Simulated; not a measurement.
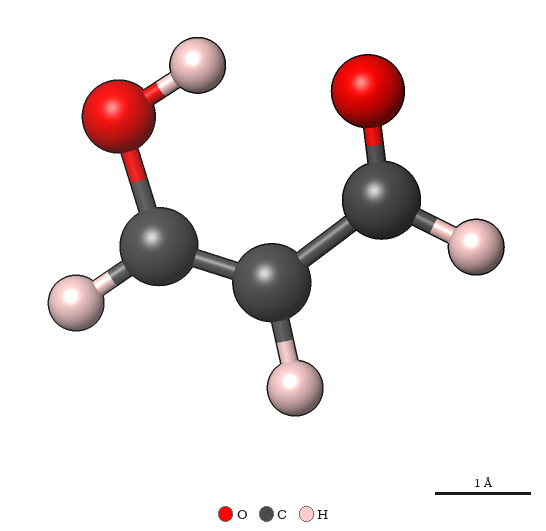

C$_{3}$H$_{4}$O$_{2}$ (coarse preliminary run), before the relaxation. The picture is a ball-and-stick view, seen face on.

The start comes from a force field.

All numbers below come from RKS PBE-D4/def2-SVP.

Input
```yaml
crystal:
  periodic: [false, false, false]
  atoms:
    - {symbol: O, position_ang: [-0.615300, 1.630200, 0.187200]}
    - {symbol: C, position_ang: [0.463400, 1.197700, 0.183600]}
    - {symbol: C, position_ang: [0.689400, -0.243900, -0.002700]}
    - {symbol: C, position_ang: [-0.203000, -1.105900, -0.169400]}
    - {symbol: O, position_ang: [-1.608100, -0.813000, -0.226700]}
    - {symbol: H, position_ang: [1.368300, 1.835800, 0.320900]}
    - {symbol: H, position_ang: [1.781700, -0.566400, 0.037800]}
    - {symbol: H, position_ang: [-0.088400, -2.164500, -0.302400]}
    - {symbol: H, position_ang: [-1.699500, 0.183700, -0.045400]}
basis:
  gaussian: {orbitals: def2-SVP}
hamiltonian: {xc: pbe, dispersion: d4}
relax: {f_tol: 0.03, max_steps: 200}
```

What does the optimiser find from here?

The largest move after the best rigid fit is that of H9, 0.25 Å. By element the largest moves are H 0.25 Å, O 0.15 Å, C 0.09 Å. Near-neighbour distances that change, for instance: O1–H9 1.823 → 1.478 Å, C3–C4 1.252 → 1.388 Å, C4–O5 1.436 → 1.309 Å, O1–C2 1.162 → 1.259 Å. Bond angles that change, for instance: C2–C3–C4 125.6° → 117.2°, O5–C4–H8 107.5° → 114.9°, C2–C3–H7 114.8° → 121.6°. After 7 geometry steps the energy has fallen by 102.3 kJ/mol. Largest force component: 8.9 eV/Å at the start, 0.018 eV/Å at the end. The run took roughly 12 core-seconds on a shared host.

Step by step:

```
step  E − E(0), kJ/mol  largest force component, eV/Å
   0              0.00                         8.8950
   1            -79.33                         3.8470
   2            -96.02                         0.8443
   3            -98.52                         0.6760
   4           -100.47                         0.8349
   5           -102.12                         0.1570
   6           -102.24                         0.1085
   7           -102.29                         0.0177
```

Final geometry:

```xyz
9

O    -0.7472    1.5671    0.1701
C     0.4373    1.1397    0.1800
C     0.7649   -0.2437    0.0079
C    -0.2894   -1.1289   -0.1726
O    -1.5405   -0.7461   -0.1939
H     1.2703    1.8738    0.3298
H     1.8046   -0.5931    0.0181
H    -0.1320   -2.2166   -0.3109
H    -1.4795    0.3016   -0.0457
```

The end point in the same view:

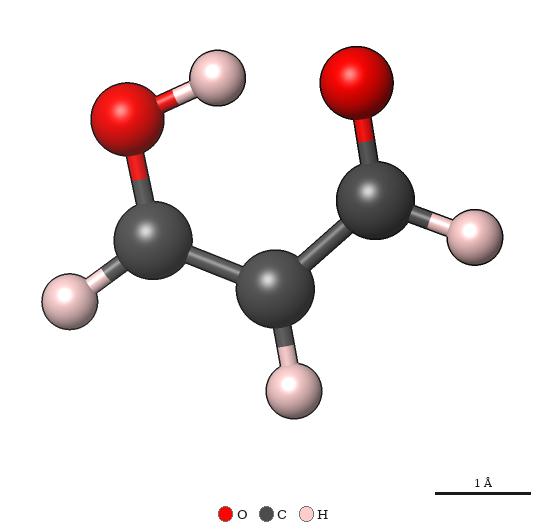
